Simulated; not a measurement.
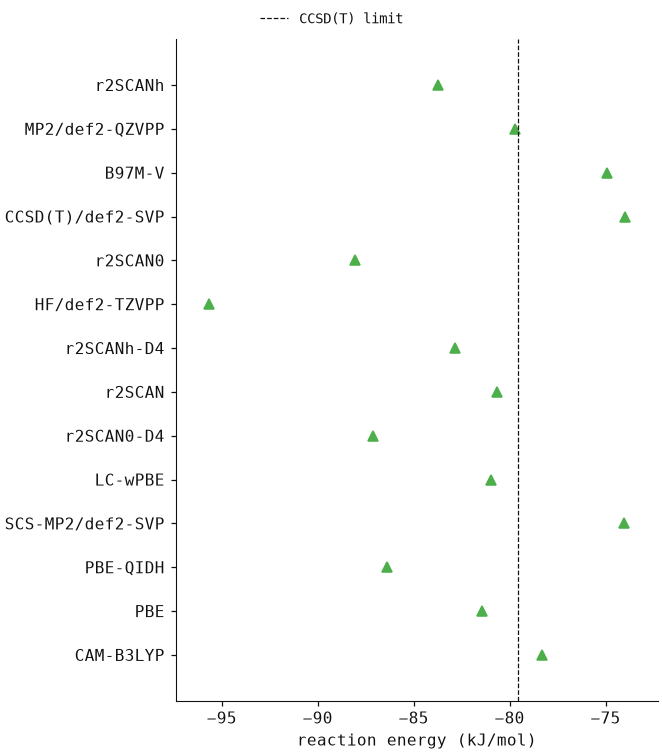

Electronic reaction energy of CH₅BrOSn (C[O][SnH2][Br]) + HBr (Br) → SnH₂Br₂ ([Br][SnH2][Br]) + CH₄O (CO) (SMILES in brackets) at several levels (functionals in def2-TZVPP unless a basis is named), isolated molecules at PBE0-D4 triple-zeta geometries, minima by their frequencies, no zero-point or thermal terms. The line is frozen-core CCSD(T) at the basis limit (MP2 extrapolated from triple and quadruple zeta, plus CCSD(T) less MP2 in a smaller set). PBE-QIDH holds a correlation term that converges slowly with the basis, so part of the distance to the limit is basis error. No dispersion term is added to r2SCANh, r2SCAN0, r2SCAN, LC-wPBE, PBE-QIDH, PBE and CAM-B3LYP. The distance of MP2/def2-QZVPP, CCSD(T)/def2-SVP and SCS-MP2/def2-SVP to the limit includes basis error. Core potentials past Kr. The limit lies 5.7 kJ/mol from CCSD(T)/def2-TZVPP, so the line itself is uncertain by a part of that.

**What do zero-point energy and temperature add?**

Zero-point change 12.2 kJ/mol; at 298.15 K and 1 bar the CCSD(T) limit plus thermal terms gives an enthalpy of reaction of −69.3 and a free energy of −71.7 kJ/mol (harmonic PBE0-D4 modes, ideal gas).

**Give the values.**

```
           level  kJ/mol  less CCSD(T) limit
         r2SCANh   −83.7                −4.2
  MP2/def2-QZVPP   −79.7                −0.1
          B97M-V   −74.9                 4.6
CCSD(T)/def2-SVP   −74.0                 5.6
         r2SCAN0   −88.0                −8.5
   HF/def2-TZVPP   −95.7               −16.1
      r2SCANh-D4   −82.9                −3.3
          r2SCAN   −80.6                −1.1
      r2SCAN0-D4   −87.1                −7.5
         LC-wPBE   −81.0                −1.4
SCS-MP2/def2-SVP   −74.0                 5.5
        PBE-QIDH   −86.4                −6.8
             PBE   −81.4                −1.8
       CAM-B3LYP   −78.3                 1.2
   CCSD(T) limit   −79.6                 0.0
```

Known limits of this run: no scalar relativity up to krypton; outer-core shells are correlated without core-valence functions, which makes the correlated values less sure; spin-orbit coupling is left out, and with Sn it can shift these values; one conformer of each flexible molecule.
